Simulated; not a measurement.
# Ta3W: structure types compared

2 trial structures of Ta3W are relaxed, then compared.

Computed with an electronic-structure code (DFT PBE, scalar-relativistic, plane waves, PAW, unless a step's input says otherwise).

### 1 The system as given

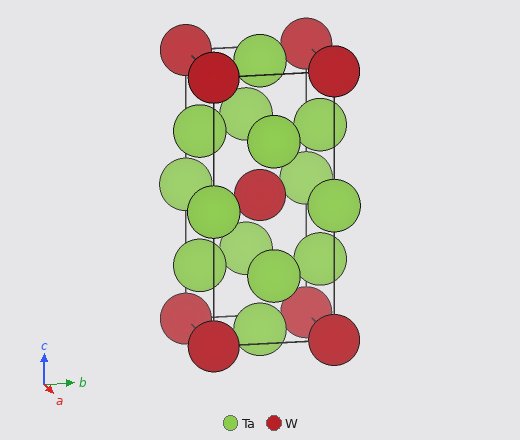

Start, viewed slightly off an axis; tantalum green, tungsten red. Atoms on the faces are drawn again on the opposite ones. The cell drawn here is the conventional one.

Structure file:

```
Ta W
1.0
    -1.98580    1.98580    4.43581
     1.98580   -1.98580    4.43581
     1.98580    1.98580   -4.43581
Ta W
3 1
Cartesian
  0.0000 0.0000 4.4358
  1.9858 0.0000 2.2179
  0.0000 1.9858 2.2179
  0.0000 0.0000 0.0000
```

This is candidate A: TiAl3 (D0_22) type (I4/mmm, No. 139).

### 2 A first look at the start (candidate A)

input.yaml reads:

```yaml
crystal:
  lattice:
    - [-1.985799082, 1.985799082, 4.4358109364]
    - [1.985799082, -1.985799082, 4.4358109364]
    - [1.985799082, 1.985799082, -4.4358109364]
  atoms:
    - { symbol: Ta, position: [0.5, 0.5, 0.0] }
    - { symbol: Ta, position: [0.25, 0.75, 0.5] }
    - { symbol: Ta, position: [0.75, 0.25, 0.5] }
    - { symbol: W, position: [0.0, 0.0, 0.0] }
basis:
  ecutwfc: 420
kpoints:
  mp_grid: { grid: [6, 6, 6] }
hamiltonian:
  xc: pbe
scf:
  occupations: { method: gaussian, width: 0.1 }
  lower_state_search: "off"
output:
  forces: true
  stress: true
  eigenvalues: true
```

What it wrote, cut to the lines that bear on the results:

```text
[...]
SCF converged after 6 iterations
Free energy (F): -40180.560706 eV
[...]
E sigma→0 (E₀):  -40180.547219 eV
Entropy (-TS):   -0.026974 eV (-6.744 meV/atom)
Fermi energy:    19.623404 eV
[...]
--- Forces (eV/Å), atoms counted from 1 ---
  atom   1  Ta     0.00000000     0.00000000     0.00000000
  atom   2  Ta     0.00000000    -0.00000000     0.00000000
  atom   3  Ta     0.00000000    -0.00000000     0.00000000
  atom   4  W      0.00000000     0.00000000     0.00000000
[...]
--- Stress (GPa, compression-positive) ---
        3.130093       0.000000      -0.000000
        0.000000       3.130093       0.000000
       -0.000000      -0.000000      16.965802
  P = ⅓ Tr σ = 7.7420 GPa (77.420 kbar)
--- Band table (eV; the first three rows and the last of 30) ---
[...]
```

Wall time 1.6 s (1 thread of an x86-64 CPU, shared host); peak memory 0.51 GiB.

Read-out: pressure 7.7 GPa, largest force 0.00 eV/Å, gap on this mesh none (metal). With stress or forces this large, a rough relaxation on a coarse mesh goes ahead of the careful one.

(Part 1 of 4 ends here.)
